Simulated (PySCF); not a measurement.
```xyz
8
charge 0, multiplicity 1
Cl   -0.3101    0.4507   -1.6118
Ga    1.5085   -0.2478   -0.3458
Cl    0.2295   -0.6639    1.5399
Ga   -1.4621    0.3544    0.3756
H     1.6126   -1.2715   -1.3412
H     2.9113    0.6329    0.1964
H    -2.5895   -0.8899    0.2273
H    -2.0385    1.6765    0.4858
```

Geometry: a frame of a GFN2-xTB molecular-dynamics simulation, not a minimum.

Describe the molecule in this file.

The molecule is Cl2Ga2H4. As SMILES it reads `[Cl+]1[GaH2-][Cl+][GaH2-]1`. Coordination, clear cases only: 2 Cl bent.

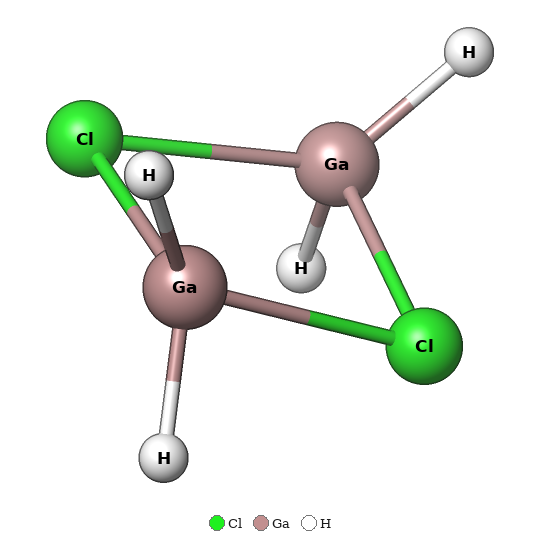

The PBE0/pcSseg-1 NMR shielding run behind this (8 atoms in its input) took 35 s (wall time) on one thread (processor not recorded).
